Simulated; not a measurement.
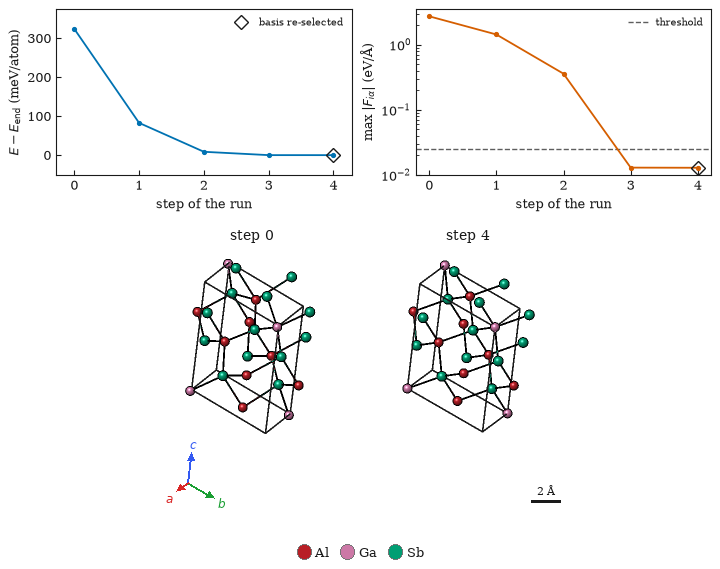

First and last geometry of a relaxation of a crystal of Al$_{3}$GaSb$_{4}$ (a generated structure, set up in P1) (coarse preliminary run), with the history of the run. The picture is a ball-and-stick view of the cell of the calculation, seen slightly off an axis.

Method: DFT PBE, scalar-relativistic, plane waves, PAW. Settings: plane-wave cutoff 420 eV; k-point mesh 4 × 4 × 4; occupations gaussian; smearing width 0.1 eV; no spin polarisation; cell and atoms relaxed; force threshold 0.025 eV/Å; at most 60 steps.

> What do the curves and the structures tell?

It converged. The largest move relative to the cell is that of an Al atom, 0.43 Å along [0 −1 1]. Largest moves by element: Al 0.43 Å, Sb 0.40 Å, Ga 0.25 Å. The drawn cell changes as follows: a 6.142 → 6.210 Å (+1.1 %), b 6.171 → 6.229 Å (+0.9 %), c 7.819 → 7.610 Å (−2.7 %), α 114.7° → 114.2°, β 114.7° → 114.0°, γ 89.4° → 90.1°; the volume changes by +0.3 %. Near-neighbour distances that change, for instance: Al–Sb 3.144 → 2.692 Å, Al–Sb 3.075 → 2.693 Å, Al–Sb 2.385 → 2.691 Å, Al–Sb 2.423 → 2.692 Å. Among the angles between lasting bonds that change: Al–Sb–Ga 129.7° → 109.6°, Al–Sb–Ga 89.5° → 109.5°, Sb–Al–Sb 90.1° → 109.2°. Within 0.06 Å the space group is P1 at the start and I-42m at the end; at a tighter tolerance it can be lower. After 3 accepted moves (4 points after the start) the energy has fallen by 324 meV per atom. The largest force component goes from 2.7 to 0.013 eV/Å. The pressure goes from 2.73 to 0.11 GPa. At 1 point the geometry stayed and the basis and grid were re-selected for the new cell (energy shift of less than 0.05 meV per atom at most each time). The run took 45 s on 4 threads of Arm Neoverse V2 (shared host), peak memory 0.79 GiB.
